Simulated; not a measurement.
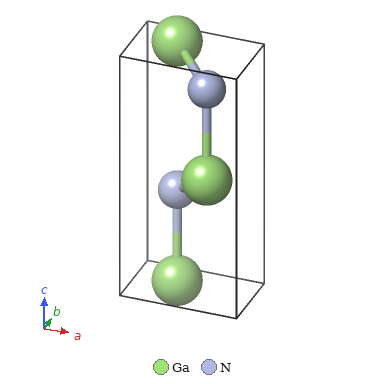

System: GaN, space group P6_3mc (No. 186) (cell built by us, not taken from a database). The picture shows the cell.

The given structure:
```xyz
4
Lattice="3.2150 0.0000 0.0000 -1.6075 2.7843 0.0000 0.0000 0.0000 5.1594" Properties=species:S:1:pos:R:3 pbc="T T T"
Ga    0.0000    1.8562   -0.0105
Ga    1.6075    0.9281    2.5692
N     0.0000    1.8562    1.9453
N     1.6075    0.9281    4.5249
```

Computed with an electronic-structure code: Born effective charges by linear response at the zone centre, in units of the proton charge, Cartesian axes of the given cell; DFT, r2SCAN, plane waves, PAW. Level: r2SCAN, no spin polarisation.

periodic directions 3; potentials PAW; wave cutoff 500 eV; k mesh 9×9×4.

Predict the mean Born effective charge of each atom. The cases: Ga 1; Ga 2; N 1; N 2.

All are equal in size, 2.69 e, and the charges add up to 0.00 e. The diagonal components of each atom differ by at most 0.12 e. The Born charge xx, in e, is 2.647 for Ga 1, 2.647 for Ga 2, −2.647 for N 1 and −2.647 for N 2. The Born charge zz, in e, is 2.769 for Ga 1, 2.769 for Ga 2, −2.769 for N 1 and −2.769 for N 2.

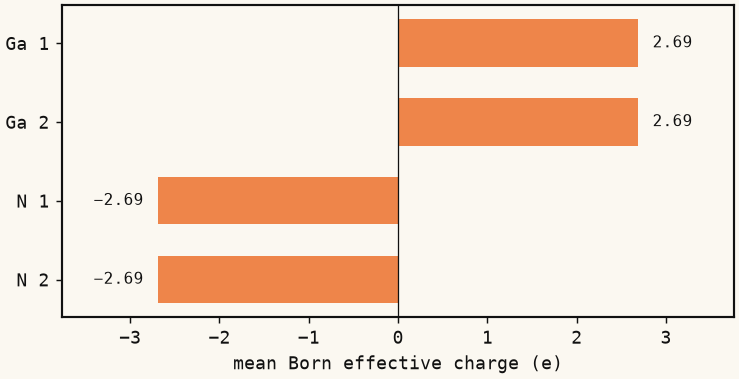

Timing: the run behind this (4 atoms in its input) needed 2 min of wall time on 2 threads of AMD EPYC 7R13 (Zen 3), with a peak memory of 1.6 GiB. Launch command: `dft run input.yaml --threads 2 --pin off --max-ram 20275MiB --backend cpu --events-out ev --progress --plain --runs-dir out`. The host was shared, so the time is rough. The program was a development build.
